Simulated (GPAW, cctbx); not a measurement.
# Where the spherical-atom model fails for KCl

KCl in the cubic space group Pm3̄m; a = 3.819 Å. X-ray intensities were simulated from a PBE density from GPAW (a 450 eV cutoff and 5 × 5 × 5 k-points), with known thermal motion and noise (60,000 counts for the strongest reflection, and 0.5 % on top), and then refined in cctbx with spherical atoms, as is usual. The goodness of fit tells how far the misfit exceeds the noise, for three ranges of the data; d is the spacing of the reflecting planes.

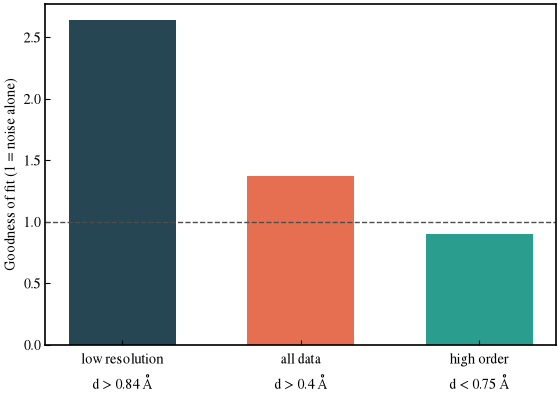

With the low-resolution data alone the goodness of fit is 2.6, with the high-order data 0.9. Electrons moved by bonding scatter mostly to low angles, and spherical atoms can't follow them there. In all three fits the displacement parameters stay within 5 % or three standard uncertainties of the true ones.

KCl normally takes another structure (Fm3̄m).

What the underlying runs cost (KCl), on shared hosts:

| program | run | level | atoms | k-mesh | cutoff | hardware | runs | wall time |
| --- | --- | --- | --- | --- | --- | --- | --- | --- |
| GPAW | SCF and density | PBE | 2 | 5×5×5 | 450 eV | 4 MPI ranks of Arm Neoverse N1 | 1 | 6.5 s |
| cctbx | simulated reflections | – | – | – | – | 1 thread of Arm Neoverse N1 | 1 | 0.49 s |
| cctbx | refinement | – | – | – | – | 1 thread of Arm Neoverse N1 | 3 | 0.63 to 0.73 s each |

Each time is that of one step. Some steps read the files of earlier runs, which need not all be listed here.
